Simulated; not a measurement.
## Electronic structure of C2H10B2 in real space

Input file:

```
crystal:
  periodic: [false, false, false]
  atoms:
    - {symbol: B, position_ang: [0.019768, -0.014021, 0.059266]}
    - {symbol: C, position_ang: [-0.848722, 0.450486, 1.297169]}
    - {symbol: C, position_ang: [1.369031, -0.815402, 0.258576]}
    - {symbol: H, position_ang: [-0.775432, -0.661209, -0.852702]}
    - {symbol: B, position_ang: [-0.534756, 0.374928, -1.598795]}
    - {symbol: H, position_ang: [-1.564601, 0.984948, -1.744303]}
    - {symbol: H, position_ang: [0.132209, 0.019482, -2.538316]}
    - {symbol: H, position_ang: [0.226839, 1.045660, -0.787503]}
    - {symbol: H, position_ang: [-0.250299, 1.103685, 1.954305]}
    - {symbol: H, position_ang: [-1.130697, -0.421414, 1.910895]}
    - {symbol: H, position_ang: [-1.767793, 0.989442, 1.025996]}
    - {symbol: H, position_ang: [1.174730, -1.750730, 0.809926]}
    - {symbol: H, position_ang: [2.066539, -0.233474, 0.884067]}
    - {symbol: H, position_ang: [1.883194, -1.072381, -0.678600]}
basis:
  gaussian: {orbitals: def2-TZVP, initial_orbitals: start.molden}
hamiltonian: {xc: pbe0, dispersion: d4}
scf: {omitted_lower_state_checks: [starts]}
output: {orbitals: {seedname: orbitals}}
```

Command:

```sh
dft run in.yaml --threads 4 --pin off --events-out ev --progress --plain --max-ram 3916MiB
```

Geometry: PBE0-D4/def2-SVP.

Level of theory: RKS PBE0-D4/def2-TZVP.

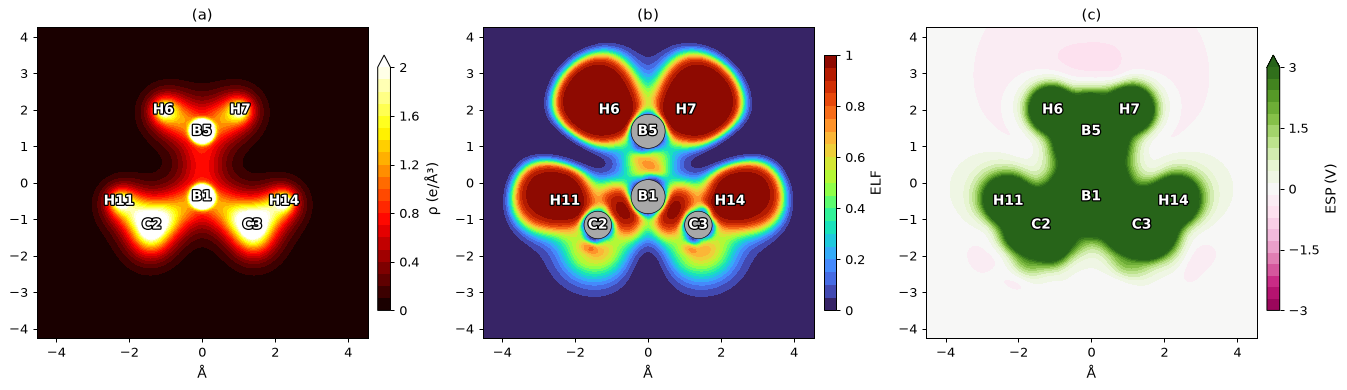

Figure 1. (a) electron density; (b) electron localisation function; (c) molecular electrostatic potential on the plane of atoms B1, B5 and H7. Grey discs cover the atomic cores in the ELF map.

### What does the map show?

- The section cuts through B, C and H sites.
- C–B (1.58 Å): the density is about 1.4 e/Å³ at the midpoint; the ELF peaks at about 1 between the atoms: a shared electron pair.
- B–B (1.79 Å): ρ at the midpoint is about 0.75 e/Å³; the ELF peaks at about 0.75 between the atoms.
- C–H (1.10 Å): ρ is about 1.9 e/Å³ halfway; the ELF climbs to about 1 towards the hydrogen, as it does in any bond to H: an ordinary covalent bond to hydrogen.
- B–H (1.21 Å): ρ is about 1.2 e/Å³ halfway; the ELF climbs to about 1 towards the hydrogen (a covalent bond by its length).
- In this plane, outside the dense part of the molecule, the potential is most negative (−0.5 V) near H6 and H7.

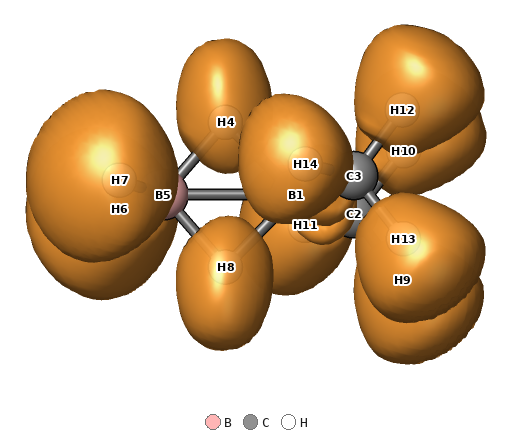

Figure 2. Isosurface of the ELF at 0.85 (orange), seen from one side. Only the valence region is drawn (cores and ρ < 0.01 e/Å³ removed).

### Where are the electrons localised?

The ELF exceeds this value in two regions between bonded B–C atoms (shared pairs) and ten regions around hydrogen nuclei.

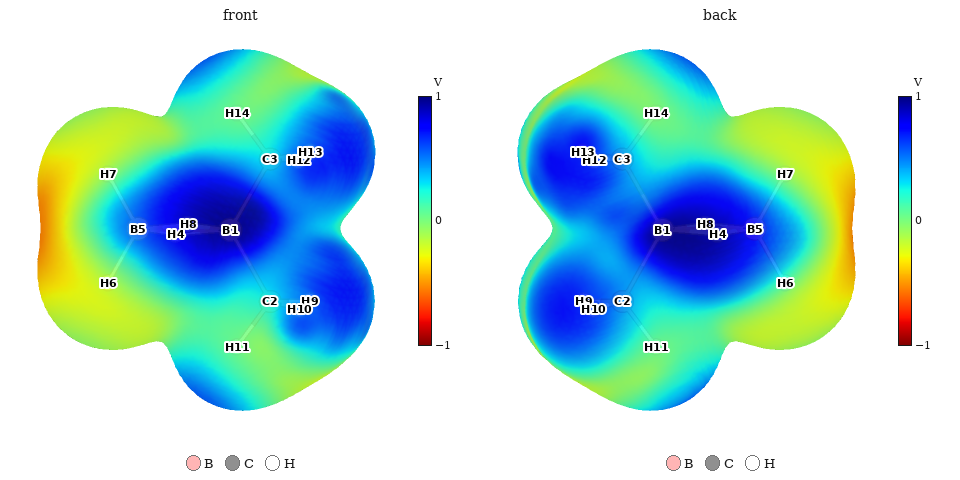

Figure 3. The molecular electrostatic potential painted on the density surface at 0.002 e/bohr³, seen from the front and from behind; the colour scale runs from red (negative) to blue (positive).

### Describe the electrostatic potential map.

The most negative region (about −0.5 V) lies over H6, the most positive (about +1.0 V) over B1, H4 and H8.

Run time: the PBE0-D4/def2-TZVP single point behind this (14 atoms in its input) needed 1.2 s (wall time) on 4 threads of Arm Neoverse V2. The host was shared with other jobs. The program was a development build.
